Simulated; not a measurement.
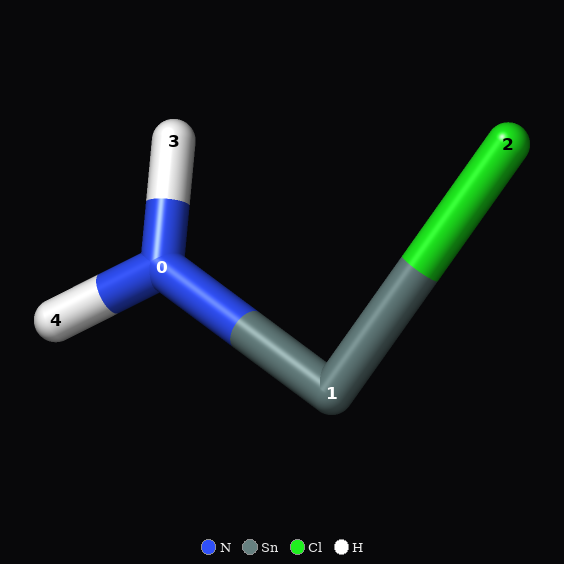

Starting geometry of the run. Atoms are numbered from 0, in the order of the input.

Input file:

```yaml
crystal:
  periodic: [false, false, false]
  atoms:
    - {symbol: N, position_ang: [-0.543767, 0.346235, -0.405905]}
    - {symbol: Sn, position_ang: [-0.283685, -1.049767, 1.008206]}
    - {symbol: Cl, position_ang: [2.093638, -0.849413, 0.963442]}
    - {symbol: H, position_ang: [0.222429, 0.835231, -0.844996]}
    - {symbol: H, position_ang: [-1.438815, 0.644113, -0.762247]}
basis:
  gaussian: {orbitals: def2-SVP}
hamiltonian: {xc: {name: r2SCAN}, dispersion: d3bjatm}
md: {timestep: 1 fs, n_steps: 50, ensemble: nvt_nose_hoover, temperature: 300, initial_velocities: maxwell_boltzmann, seed: 92}
```

It was started with:

```sh
dft run in.yaml --threads 4 --pin off --events-out ev --progress --plain --max-ram 10444MiB
```

Result (its end):

```
mean field -19873.92621113 eV, -730.3533172282 hartree, gradient 2.4e-5 eV, S^2 0.000000; 1 other end points of the search recorded, 0 dependent functions left out
the calculation of the forces begins
reference -19873.92621952 eV, -730.3533175365 hartree; 24, 24 occupied and 44, 44 virtual orbitals, 774 factors
md step    50: t =    50.00 fs  T =   185.5 K  F+E_penalty+E_count = -19873.95497253 eV  E_kin = 0.071930 eV  conserved = -19873.88998119 eV  (29 SCF iters)
Total energy: -19873.95498092 eV, -730.3543744984 hartree
Atom 0 at    -0.614494     0.340064    -0.433380 Å, force    -0.333529     1.327661    -0.744977 eV/Å
Atom 1 at    -0.290173    -1.046560     1.005278 Å, force     0.260623    -0.136918     0.107049 eV/Å
Atom 2 at     2.149306    -0.865272     0.982488 Å, force    -0.394084     0.049871    -0.065011 eV/Å
Atom 3 at     0.090012     0.978815    -0.832319 Å, force     0.088026    -0.548754     0.282157 eV/Å
Atom 4 at    -1.517241     0.766371    -0.718095 Å, force     0.378965    -0.691859     0.420782 eV/Å
Dipole moment:    -0.687098     0.192281    -0.115148 e Å
```

Self-consistency was reached.

Timing: the calculation behind this (5 atoms in its input) took 56 s of wall time on 4 threads of Arm Neoverse V1. The host was shared, and the program was a development build.
